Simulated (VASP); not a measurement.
# Bands of black phosphorene monolayer along high-symmetry lines

Black phosphorene monolayer, a = 4.439 Å and b = 3.290 Å in the plane. These bands were calculated in VASP with the PBE functional (a plane-wave cutoff of 340 eV and 8 × 10 × 1 k-points). Dots are the computed points. Zero is the top of the valence band.

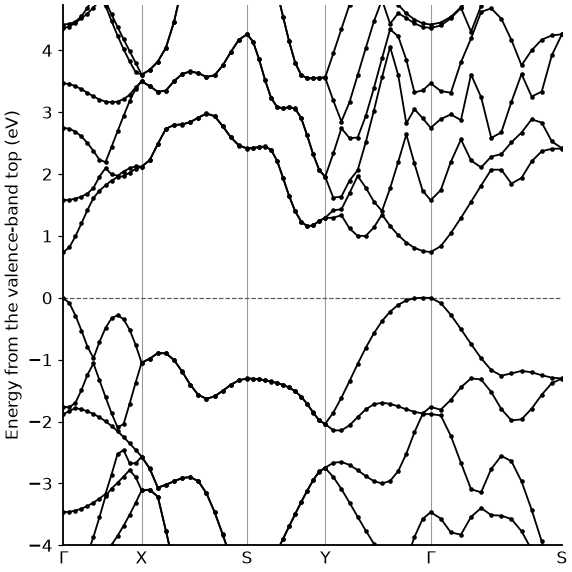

On the lines shown, the highest filled state is between Γ and Y (about 8 % of the way from Γ), the lowest empty one at Γ. The gap is 0.74 eV, only 2 meV less than the smallest vertical one. Gaps from PBE tend to fall short of measured ones, often by a third or more.

| point | highest filled (eV) | lowest empty (eV) | difference (eV) |
| --- | --- | --- | --- |
| Γ | 0.00 | 0.74 | 0.74 |
| X | −1.05 | 2.12 | 3.17 |
| S | −1.30 | 2.41 | 3.71 |
| Y | −2.04 | 1.29 | 3.33 |

Run time: 44 s on 2 MPI ranks of AMD EPYC 9R45 (Zen 5), shared host (VASP, SCF, bands and DOS, PBE+D3(BJ), P, 4 atoms, k-mesh 8×10×1, cutoff 340 eV).
